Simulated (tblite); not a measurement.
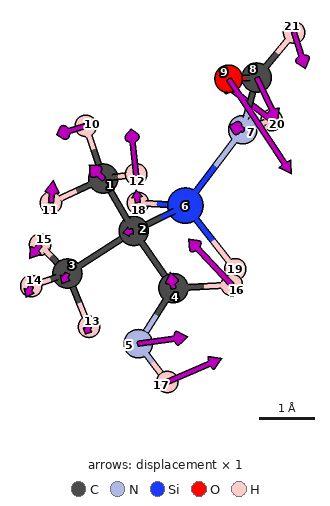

A relaxation of C$_{5}$H$_{12}$N$_{2}$OSi. The starting structure is drawn; purple arrows show the displacements, at their true length. The two geometries are superimposed by the best rigid fit.

A ball-and-stick model, seen from a free direction.

All numbers below come from GFN2-xTB geometry optimisation, gas phase (tblite 0.8.0). 

Question: Which element moves most?

Answer: Oxygen: up to 2.12 Å, against 1.45 Å for hydrogen.

Question: What did the optimiser do to the structure, and how much energy did it gain?

Answer: Over 120 geometry steps the energy falls by 1.575 eV. The atom that moves furthest after the best rigid fit is O9 (2.12 Å). By element the largest moves are O 2.12 Å, H 1.45 Å, N 1.06 Å, C 0.95 Å, Si 0.12 Å. Among the contacts that change: C2–Si6 1.773 → 1.925 Å, N7–C8 1.418 → 1.341 Å, N7–H20 1.077 → 1.006 Å, C1–C2 1.467 → 1.529 Å. Among the angles between lasting bonds that change: C2–Si6–N7 125.2° → 111.1°, C1–C2–Si6 123.9° → 111.4°, H18–Si6–H19 102.8° → 114.3°. Among other motions, groups turn about C2–C4 by about 70°, Si6–N7 by about 60°, C1–C2 by about 30°. The run took 1.2 s on 1 thread of Arm Neoverse V1, on a shared host.
